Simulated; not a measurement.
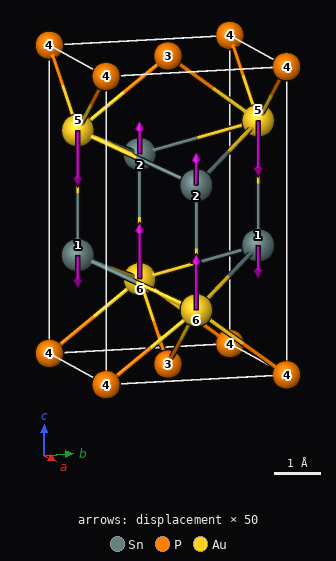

A relaxation of solid SnPAu (built on the LiBeP-129 type type). The starting structure is drawn; purple arrows show the displacements (the part carried along by the change of the cell is left out), magnified 50 times.

The picture is a ball-and-stick view of the cell of the calculation, seen slightly off an axis.

Method: DFT, r2SCAN+rVV10, plane waves, PAW.

Input file:
```yaml
crystal:
  lattice:
    - [4.1720034462, 0.0, 0.0]
    - [0.0, 4.1720034462, 0.0]
    - [0.0, 0.0, 6.9018769178]
  atoms:
    - { symbol: Sn, position: [0.5, 0.0, 0.3692297775] }
    - { symbol: Sn, position: [0.0, 0.5, 0.6307702225] }
    - { symbol: P, position: [0.5, 0.5, 0.0] }
    - { symbol: P, position: [0.0, 0.0, 0.0] }
    - { symbol: Au, position: [0.5, 0.0, 0.7742974611] }
    - { symbol: Au, position: [0.0, 0.5, 0.2257025389] }
kpoints:
  mp_grid: { grid: [6, 6, 4] }
hamiltonian:
  xc: r2scan
  dispersion: rvv10
scf:
  occupations: { method: fermi_dirac, width: 0.03 }
relax:
  f_tol: 0.01
  cell: {}
  max_steps: 120
```

Launched with:
```bash
dft run input.yaml --threads 2 --pin off --max-ram 2211MiB --backend cpu --events-out ev --progress --plain --runs-dir out
```

Describe the change and its energy.

Answer. The energy falls by 3.2 meV per atom in 3 accepted moves (4 points after the start). Largest force component: 0.26 eV/Å at the start, 0.0037 eV/Å at the end. Pressure: 0.91 GPa at the start and 0.01 GPa at the end. The SCF was repeated once at an unchanged geometry on a basis and grid sized afresh for the cell, which shifted the energy by less than 0.05 meV per atom at most. The largest moves relative to the cell, 0.026 Å, are those of Au5 and Au6. Au5 goes along −c. Largest moves by element: Au 0.026 Å, Sn 0.016 Å. P stays in place. The drawn cell changes as follows: a = b 4.172 → 4.212 Å (+1.0 %), c 6.902 → 6.813 Å (−1.3 %); the volume changes by +0.6 %. Some distances before and after: Sn1–Au5 2.796 → 2.749 Å, P3–Au5 2.603 → 2.623 Å, Sn1–Au6 3.112 → 3.122 Å. Bond angles that change, for instance: Au5–Sn2–Au5 142.9° → 145.1°. The space group stays P4/nmm (No. 129).

Run time: the r2SCAN+rVV10 relaxation behind this (6 atoms in its input) took 68 s (wall time) on 2 threads of Arm Neoverse V1, with a peak memory of 0.87 GiB. The host was shared with other jobs. The program was a development build.
